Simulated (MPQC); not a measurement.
# H2Se (SeH2), step by step

Wanted: a geometry optimisation (MP2/pc-0), then a structure relaxation (MP2/pc-1), then a geometry optimisation (MP2/pc-2) of H2Se (SeH2). 

Program for the calculation: MPQC 2.3.1.

### Step 1. The structure to begin with

The species is H2Se (3 atoms), meant as a singlet with charge 0. SMILES: `[H][Se][H]`. The shape comes from GFN2-xTB, which is rough for such elements, and wasn't checked as a minimum. The run starts from this shape.

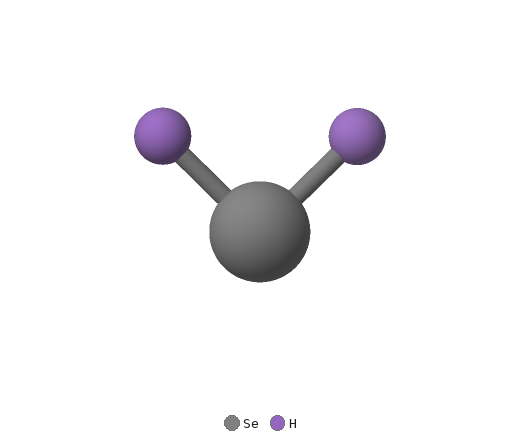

The structure, seen from a chosen angle (selenium grey, hydrogen purple).

### Step 2. A structure relaxation at MP2/pc-0 (hessian update BFGS) (run 1)

job.in

```
molecule<Molecule>: (
   symmetry = c1
   unit = bohr
   { atoms geometry } = {
      Se [ 0.01060136    -0.01473986    -1.26549289 ]
      H  [ 1.93727163    -0.03204976     0.64658869 ]
      H  [ -1.94787300     0.04678962     0.61890420 ]
   }
)
basis<GaussianBasisSet>: (
   name = "pc-0"
   molecule = $:molecule
   basisdir = "."
   puream = yes
)
mpqc: (
   checkpoint = no
   savestate = no
   restart = no
   do_energy = yes
   do_gradient = no
   optimize = yes
   coor<SymmMolecularCoor>: (
      molecule = $:molecule
      generator<IntCoorGen>: ( molecule = $:molecule )
   )
   mole<MBPT2>: (
      molecule = $:molecule
      basis = $:basis
      memory = 1000000000
      method = mp
      nfzc = 9
      coor = $..:coor
      reference<CLHF>: (
         molecule = $:molecule
         basis = $:basis
         total_charge = 0
         memory = 1000000000
         print_evals = yes
         maxiter = 70
         guess_wavefunction<CLHF>: (
            molecule = $:molecule
            total_charge = 0
            memory = 1000000000
            value_accuracy = 1e-3
            basis<GaussianBasisSet>: (
               name = "STO-3G"
               molecule = $:molecule
            )
         )
      )
   )
   opt<QNewtonOpt>: (
      function = $..:mole
      max_iterations = 40
      update<BFGSUpdate>: ()
      convergence<MolEnergyConvergence>: (
         cartesian = yes
         energy = $..:..:mole
      )
   )
)
```

The basis set pc-0 is read from a file made from the Basis Set Exchange's data (not shown).

Launch:

```sh
$ mpqc job.in > job.out
```

What it wrote:

```text
MPQC: Massively Parallel Quantum Chemistry
[...]
      CLSCF::init: total charge = 0
[...]
      nbasis = 20
[...]
      iter     1 energy = -2374.5110016076 delta = 6.52583e-01
[...]
  MP2 correlation energy [au]:         -0.037223086959
  MP2 energy [au]:                   -2399.192276504153
[...]
    symmetry = c1
[...]
  MP2 correlation energy [au]:         -0.039162611431
  MP2 energy [au]:                   -2399.199310413275
[...]
  LUMO is    19   A =   0.193977
  total scf energy = -2399.1601483290
[...]
  MP2 correlation energy [au]:         -0.039162093228
  MP2 energy [au]:                   -2399.199310422227
[...]
  Value of the MolecularEnergy: -2399.1993104222
[...]
```

Run time: 5.4 s. Hardware: 1 thread of Arm Neoverse V2, shared host.

The path in brief:

```csv
step,energy from the first frame kept (eV),largest force (eV/Å)
0,0.0000,2.9930
1,-0.1556,1.2371
2,-0.1900,0.2436
3,-0.1914,0.0283
4,-0.1914,0.0039
5,-0.1914,0.0018
6,-0.1914,0.0003
```

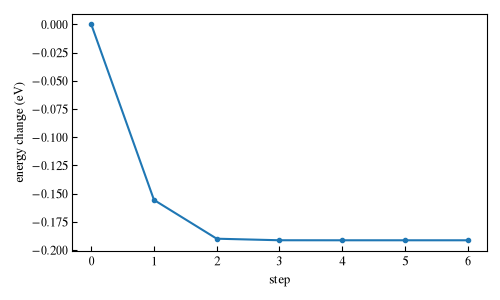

Energy along the run.

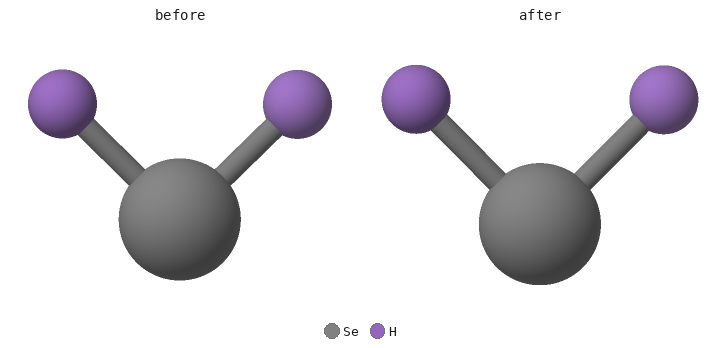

Before and after, at one scale.

After the run. Bond lengths: Se1–H2 1.535 Å, Se1–H3 1.535 Å. Angles: H2–Se1–H3 89.9°.

### Step 3. A structure relaxation at MP2/pc-1 (hessian update BFGS) (run 2)

job.in, as its differences from that of step 2:

```diff
@@ -10,3 +10,3 @@
 basis<GaussianBasisSet>: (
-   name = "pc-0"
+   name = "pc-1"
    molecule = $:molecule
```

The basis set pc-1 is read from a file made from the Basis Set Exchange's data (not shown).

Launch:

```sh
$ mpqc job.in > job.out
```

What it wrote:

```text
MPQC: Massively Parallel Quantum Chemistry
[...]
      CLSCF::init: total charge = 0
[...]
      nbasis = 20
[...]
      iter     1 energy = -2374.5110016076 delta = 6.52583e-01
[...]
  MP2 correlation energy [au]:         -0.134448787762
  MP2 energy [au]:                   -2401.018484374848
[...]
    symmetry = c1
[...]
  MP2 correlation energy [au]:         -0.134630182144
  MP2 energy [au]:                   -2401.019054493891
[...]
  LUMO is    19   A =   0.135746
  total scf energy = -2400.8844232379
[...]
  MP2 correlation energy [au]:         -0.134631264351
  MP2 energy [au]:                   -2401.019054502246
[...]
  Value of the MolecularEnergy: -2401.0190545022
[...]
```

Run time: 33 s. Hardware: 1 thread of Arm Neoverse V2, shared host.

Step by step:

```csv
step,energy from the first frame kept (eV),largest force (eV/Å)
0,0.0000,0.7941
1,-0.0133,0.2998
2,-0.0155,0.0257
3,-0.0155,0.0048
4,-0.0155,0.0012
5,-0.0155,0.0003
```

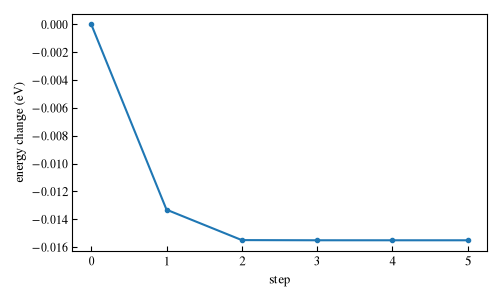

Energy along the run.

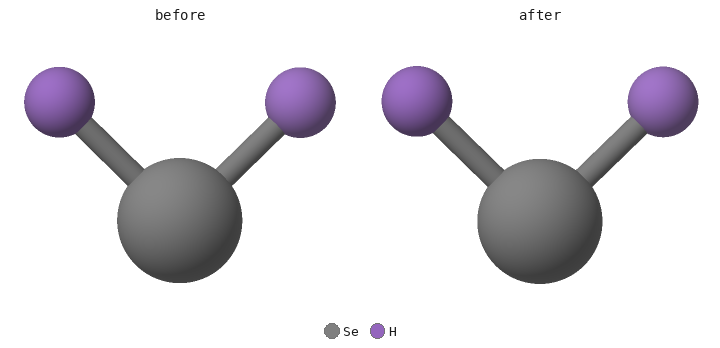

Before and after, at one scale.

After the run. Bond lengths: Se1–H2 1.463 Å, Se1–H3 1.463 Å. Angles: H2–Se1–H3 91.8°.

### Step 4. A structure relaxation at MP2/pc-2 (hessian update BFGS) (run 3)

job.in, as its differences from that of step 3:

```diff
@@ -10,3 +10,3 @@
 basis<GaussianBasisSet>: (
-   name = "pc-1"
+   name = "pc-2"
    molecule = $:molecule
```

The basis set pc-2 is read from a file made from the Basis Set Exchange's data (not shown).

Launch:

```sh
$ mpqc job.in > job.out
```

What it wrote:

```text
MPQC: Massively Parallel Quantum Chemistry
[...]
      CLSCF::init: total charge = 0
[...]
      nbasis = 20
[...]
      iter     1 energy = -2374.5110016076 delta = 6.52583e-01
[...]
  MP2 correlation energy [au]:         -0.232123747625
  MP2 energy [au]:                   -2401.258466627119
[...]
    symmetry = c1
[...]
  MP2 correlation energy [au]:         -0.232037239501
  MP2 energy [au]:                   -2401.258645666461
[...]
  LUMO is    19   A =   0.102223
  total scf energy = -2401.0266075557
[...]
  MP2 correlation energy [au]:         -0.232038112827
  MP2 energy [au]:                   -2401.258645668500
[...]
  Value of the MolecularEnergy: -2401.2586456685
[...]
```

Wall time 3 min (1 thread of Arm Neoverse V2, shared host); peak memory 0.5 GiB.

Steps, from the record of the run:

```csv
step,energy from the first frame kept (eV),largest force (eV/Å)
0,0.0000,0.4746
1,-0.0042,0.1777
2,-0.0049,0.0111
3,-0.0049,0.0027
4,-0.0049,0.0009
5,-0.0049,0.0002
```

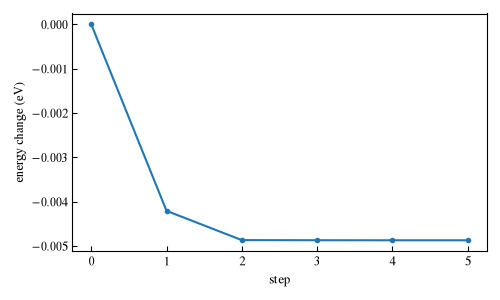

Energy along the run.

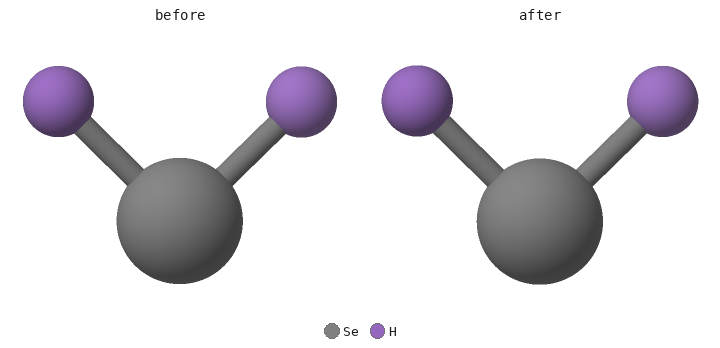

Before and after, at one scale.

After the run. Bond lengths: Se1–H2 1.452 Å, Se1–H3 1.452 Å. Angles: H2–Se1–H3 91.3°.

### Step 5. Results

```
                                                    quantity           value
                    run 1, MP2/pc-0: total energy at the end  -2399.19931 Eh
        run 1, MP2/pc-0: HOMO energy (Hartree–Fock orbitals)        -8.56 eV
        run 1, MP2/pc-0: LUMO energy (Hartree–Fock orbitals)         5.28 eV
      run 1, MP2/pc-0: HOMO–LUMO gap (Hartree–Fock orbitals)        13.84 eV
run 1, MP2/pc-0: correlation energy (9 core orbitals frozen)       -39.2 mEh
                    run 2, MP2/pc-1: total energy at the end  -2401.01905 Eh
        run 2, MP2/pc-1: HOMO energy (Hartree–Fock orbitals)        -9.72 eV
        run 2, MP2/pc-1: LUMO energy (Hartree–Fock orbitals)         3.69 eV
      run 2, MP2/pc-1: HOMO–LUMO gap (Hartree–Fock orbitals)        13.41 eV
run 2, MP2/pc-1: correlation energy (9 core orbitals frozen)      -134.6 mEh
                    run 3, MP2/pc-2: total energy at the end  -2401.25865 Eh
        run 3, MP2/pc-2: HOMO energy (Hartree–Fock orbitals)        -9.78 eV
        run 3, MP2/pc-2: LUMO energy (Hartree–Fock orbitals)         2.78 eV
      run 3, MP2/pc-2: HOMO–LUMO gap (Hartree–Fock orbitals)        12.56 eV
run 3, MP2/pc-2: correlation energy (9 core orbitals frozen)      -232.0 mEh
```

**Reading.** The optimisation (run 1, MP2/pc-0) took 6 steps and changed the energy by -0.191 eV. The optimisation (run 2, MP2/pc-1) took 5 steps and changed the energy by -0.016 eV. The optimisation (run 3, MP2/pc-2) took 5 steps and changed the energy by -0.005 eV.
